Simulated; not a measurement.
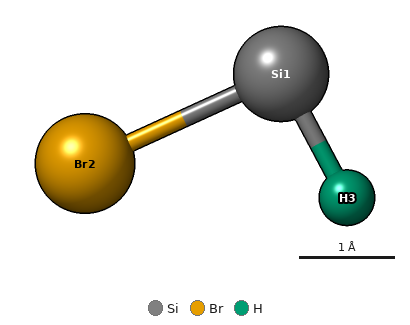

**Figure 1.** The structure (ball-and-stick view, seen on its broad side; atoms are numbered from 1 in the order of the input).

## Single-point calculation, with input and output: SiHBr

- system: SiHBr
- method: SVWN5/def2-SVP, RKS

The input
```yaml
basis:
  gaussian:
    orbitals: def2-SVP
crystal:
  periodic: [false, false, false]
  atoms:
    - {symbol: Si, position_ang: [0.826320, 1.226030, 1.551180]}
    - {symbol: Br, position_ang: [1.955890, 0.580970, -0.319450]}
    - {symbol: H, position_ang: [-0.261480, 0.240200, 1.356550]}
hamiltonian:
  xc: {name: SVWN5}
```

Run as:
```bash
dft run molecule.yaml --threads 1 --pin off --max-ram 2610MiB --events-out events.jsonl --progress --plain --runs-dir runs
```

Log
```
Functional definition: SVWN5
  name "SVWN5"
  exchange = slater_x
  correlation = vwn5_c
599 factors; their error is unknown
mean field evaluation 1: about -77800.0787 eV, gradient 1.3e1 eV
mean field evaluation 2: about -77800.2372 eV, gradient 8.6e0 eV
mean field evaluation 4: about -77800.5299 eV, gradient 7.9e-1 eV
mean field evaluation 8: about -77800.4541 eV, gradient 2.5e-2 eV
mean field -77800.45407737 eV, -2859.1139523017 hartree, gradient 3.9e-5 eV, S^2 0.000000; 0 other end points of the search recorded, 0 dependent functions left out
reference -77800.45410182 eV, -2859.1139532000 hartree; 25, 25 occupied and 30, 30 virtual orbitals, 599 factors
Total energy: -77800.45410182 eV, -2859.1139532000 hartree
```

Key numbers

```csv
quantity,value
outcome,converged
total energy,−2859.113953 hartree
basis functions,55
SCF solution under orbital rotations,stable
hardware,"1 thread of Intel Xeon @ 2.50GHz (Skylake/Cascade Lake), 189 GiB of memory available, shared host"
wall time,0.83 s
peak memory,0.092 GiB
```
